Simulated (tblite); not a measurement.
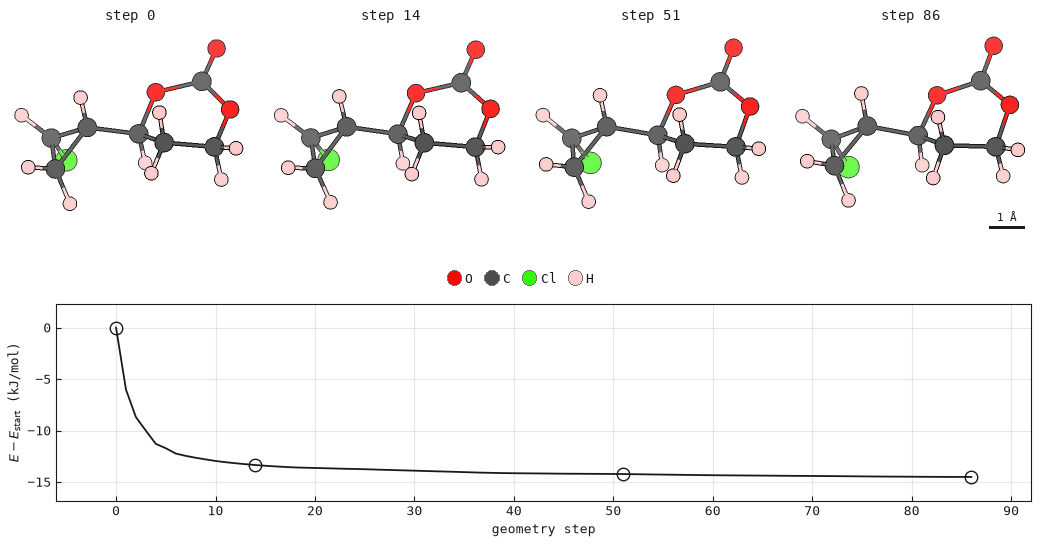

Frames of a relaxation of C7H9ClO3, marked on the history of the run. The picture is a ball-and-stick view, seen from a free direction.

Method: GFN2-xTB geometry optimisation, gas phase in tblite. 

Q: What happens along the run?

A: An O atom moves most after the best rigid fit: 0.23 Å. Largest moves by element: O 0.23 Å, Cl 0.22 Å, H 0.20 Å, C 0.13 Å. Among the contacts that change: C–C 1.495 → 1.520 Å, C–O 1.214 → 1.192 Å, C–O 1.358 → 1.339 Å, C–H 1.114 → 1.097 Å. Bond angles that change, for instance: O–C–O 116.2° → 120.1°, O–C–H 108.5° → 105.4°, C–O–C 124.6° → 121.5°. The energy falls by 14.5 kJ/mol in 86 geometry steps. The run took 0.84 s on 1 thread of Intel(R) Xeon(R) Platinum 8488C, with other jobs on the host. From step 0 to 14: O and H atoms move most (0.08 Å), energy −13.4 kJ/mol. From step 14 to 51: H atoms move most (0.11 Å), energy −0.88 kJ/mol. From step 51 to 86: the Cl atom moves most (0.14 Å), energy −0.28 kJ/mol.
